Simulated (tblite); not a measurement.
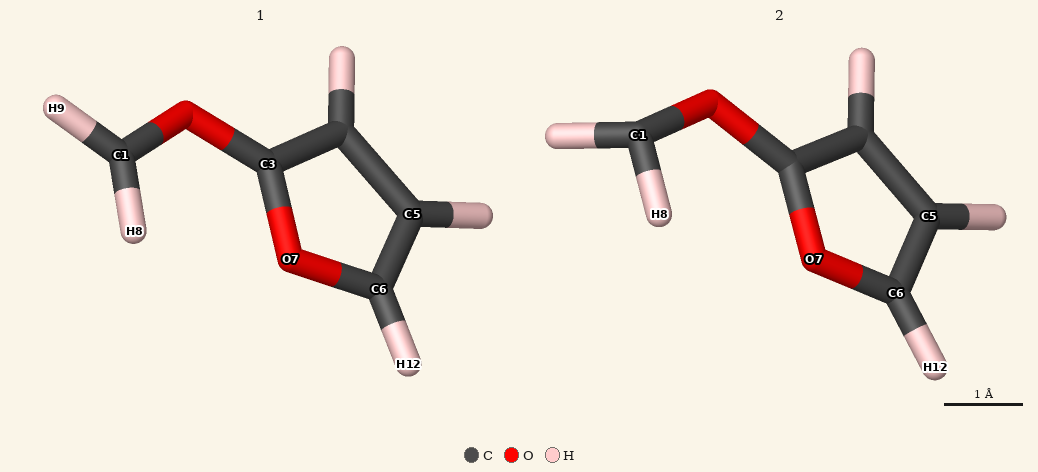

Two geometries of C5H5O2 (multiplicity 2), drawn at one scale. One is the start of a relaxation, the other its converged end. Style: stick. Shown at a tilt.

Method: GFN2-xTB geometry optimisation, gas phase in tblite. 

> Which geometry has the lower energy?

Structure 1 is the relaxed one. Over 56 geometry steps the energy falls by 0.813 eV. The atom that moves furthest after the best rigid fit is an H atom (0.59 Å). By element the largest moves are H 0.59 Å, C 0.33 Å, O 0.20 Å. Among the contacts that change: C–O 1.423 → 1.348 Å, C–O 1.375 → 1.322 Å, C–O 1.308 → 1.353 Å, C–H 1.110 → 1.070 Å. Bond angles that change, for instance: H–C–H 107.7° → 124.3°, O–C–H 108.2° → 121.2°, O–C–H 129.2° → 116.7°.

Cost: the GFN2-xTB geometry optimisation behind this (12 atoms in its input) needed 0.25 s of wall time on one thread of Intel Xeon at 2.6 GHz, with a peak memory of 0.18 GiB. The host was shared with other jobs.
